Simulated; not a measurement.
**Atomic calculation, with input and output: C⁴⁺**

The carbon ion C⁴⁺ in the configuration 1s2. Computed at this level: scalar-relativistic Kohn-Sham, exchange-only LDA, spin-unpolarised, spherical densities, finite nucleus (the in-house radial solver).

Key numbers:

- outcome: converged
- total energy: −31.880635 hartree
- kinetic energy: 31.908835 hartree
- electron–nucleus energy: −67.775491 hartree
- Hartree energy: 6.987663 hartree
- exchange–correlation energy: −3.001641 hartree
- radius at density 0.001 e/bohr³: 1.06 bohr
- SCF iterations: 13
- hardware: 1 CPU thread, shared host

Input:
```
Z 6
configuration [He] 2s0 2p0
relativity scalar-relativistic
functional lda,
spin unpolarised
nucleus finite rms 2.4702 fm
c 137.035999084
```

Energies in input and log are in hartree, lengths in bohr (the nuclear radius in fm).

Output:
```
1s      1   2.0000         -12.94675946
2s      1   0.0000          -2.48810269
2p      1   0.0000          -2.25016535
Etot -31.880634953723792
Ekin 31.908834512912968
Encl -67.77549128290168
Eh 6.987663137758874
Exc -3.0016413214939495
err 7.0704927971424615e-12
it 13
```

Orbitals:

| orbital | occupation | energy (eV) | ⟨r⟩ (bohr) | outer maximum (bohr) |
| --- | --- | --- | --- | --- |
| 1s | 2 | −352.299 | 0.2697 | 0.175 |
| 2s | 0 | −67.705 | 1.224 | 1.04 |
| 2p | 0 | −61.230 | 1.101 | 0.862 |

Slater integrals of the outer shells (hartree):

```csv
integral,value
"F0(1s,1s)",3.4938
"F0(1s,2s)",1.0359
"G0(1s,2s)",0.0966
"F0(2s,2s)",0.7383
```

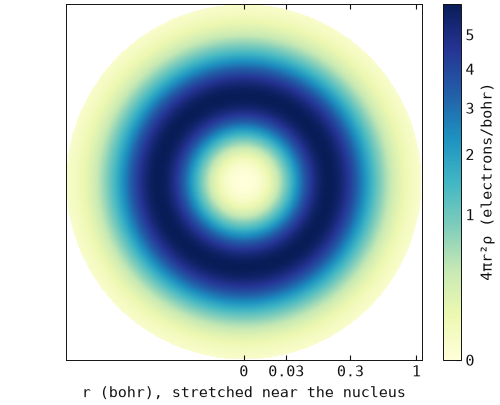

**Figure 1.** The radial density 4πr²ρ as a disc about the nucleus, with the radius drawn as r to the power 0.4. There is one bright ring, at r = 0.175 bohr.

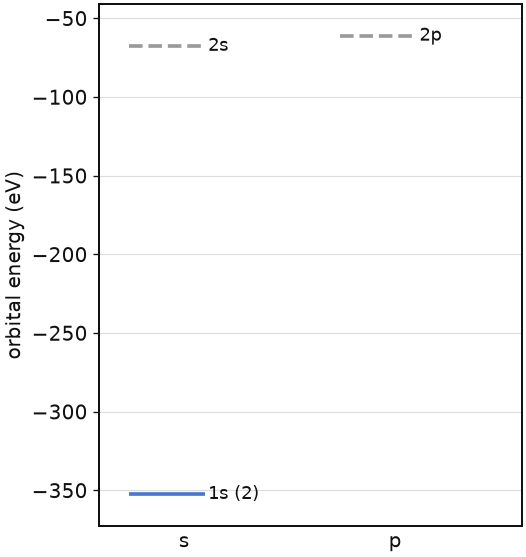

**Figure 2.** The outer levels are drawn by angular momentum (occupations in brackets, empty levels dashed). The highest occupied level is 1s at −352.3 eV. The lowest empty level drawn is 2s at −67.7 eV.

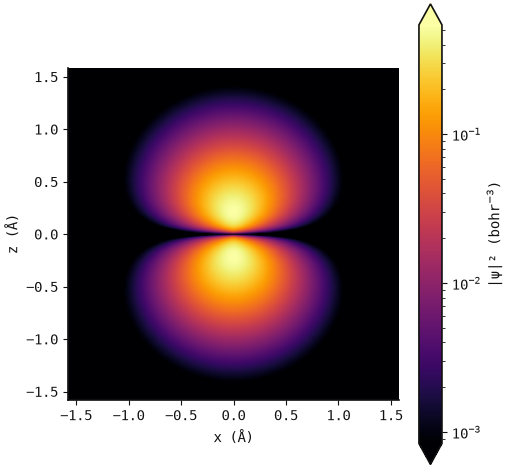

**Figure 3.** The 2p(z) orbital. The radial function comes from the spherical calculation and is multiplied by a real spherical harmonic; the overall sign is chosen so that the largest lobe of P(r) is positive; at the scalar-relativistic level it is the large component. In the xz plane through the nucleus, the colour gives |ψ|² on a logarithmic scale. (1 bohr = 0.529 Å.) It has the nodal plane xy and no radial node. The maximum of P² lies at 0.862 bohr, ⟨r⟩ = 1.10 bohr, 90 % of the charge lies within 1.78 bohr, and the eigenvalue is −61.2 eV (the orbital is empty).

Run time: the run behind this took 0.27 s of wall time on one thread (processor not recorded).
